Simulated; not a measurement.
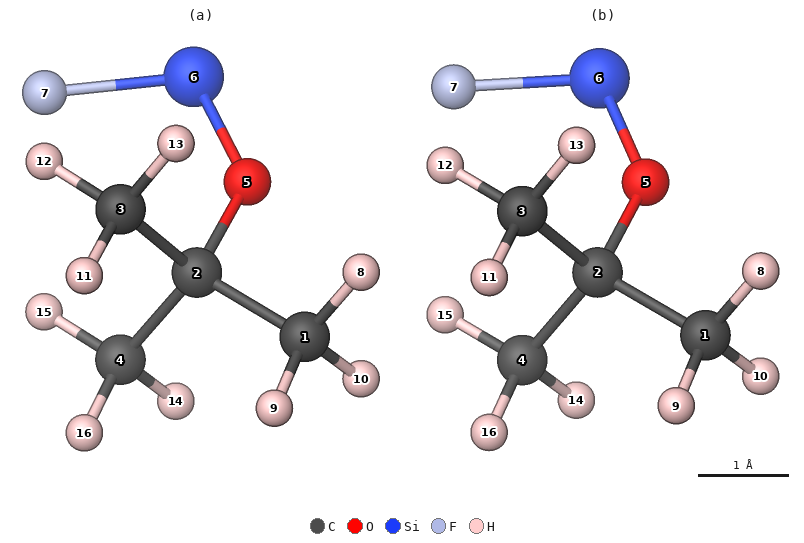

The structure of C4H9FOSi before (left) and after (right) a relaxation, at one scale.

The picture is a ball-and-stick view, seen from a free direction.

The start comes from PBE-D4/def2-SVP.

These are results of RKS PBE0-D4/def2-TZVP, not measurements.

Input
```yaml
crystal:
  periodic: [false, false, false]
  atoms:
    - {symbol: C, position_ang: [-0.586824, -1.225606, -1.074186]}
    - {symbol: C, position_ang: [-0.128202, -0.085610, -0.161481]}
    - {symbol: C, position_ang: [1.354248, 0.242147, -0.385261]}
    - {symbol: C, position_ang: [-0.407953, -0.408888, 1.312478]}
    - {symbol: O, position_ang: [-0.924670, 1.072357, -0.544402]}
    - {symbol: Si, position_ang: [-1.048925, 2.661871, -0.060629]}
    - {symbol: F, position_ang: [0.090513, 2.772924, 1.161166]}
    - {symbol: H, position_ang: [-0.419478, -0.961010, -2.136898]}
    - {symbol: H, position_ang: [-0.027755, -2.156599, -0.851156]}
    - {symbol: H, position_ang: [-1.667992, -1.422224, -0.933664]}
    - {symbol: H, position_ang: [1.986393, -0.637531, -0.150240]}
    - {symbol: H, position_ang: [1.666533, 1.083713, 0.262190]}
    - {symbol: H, position_ang: [1.530407, 0.521185, -1.443462]}
    - {symbol: H, position_ang: [-1.490251, -0.593025, 1.466528]}
    - {symbol: H, position_ang: [-0.093509, 0.432010, 1.960053]}
    - {symbol: H, position_ang: [0.144465, -1.318416, 1.623164]}
basis:
  gaussian: {orbitals: def2-TZVP}
hamiltonian: {xc: pbe0, dispersion: d4}
relax: {f_tol: 0.005, max_steps: 150}
```

Run as
```bash
dft run in.yaml --threads 4 --pin off --events-out ev --progress --plain --max-ram 11315MiB
```

**Describe what moved and what it gained.**

F7 moves most after the best rigid fit: 0.12 Å. By element the largest moves are F 0.12 Å, H 0.05 Å, Si 0.05 Å, O 0.04 Å, C 0.03 Å. Among the contacts that change: Si6–F7 1.674 → 1.626 Å, O5–Si6 1.666 → 1.621 Å, C2–O5 1.457 → 1.439 Å, C1–H10 1.108 → 1.092 Å. Among the angles between lasting bonds that change: C2–O5–Si6 136.3° → 139.8°. After 6 accepted moves (7 points after the start) the energy has fallen by 0.118 eV. Largest force component: 1.2 eV/Å at the start, 0.0036 eV/Å at the end. The line search rejected the trial step at point 6 of the run, counted from 0.

Cost: a run of the PBE0-D4/def2-TZVP relaxation behind this (16 atoms in its input) took 65 s (wall time) on 4 threads of Arm Neoverse V2. The host was shared, so the time is rough. The program was a development build.
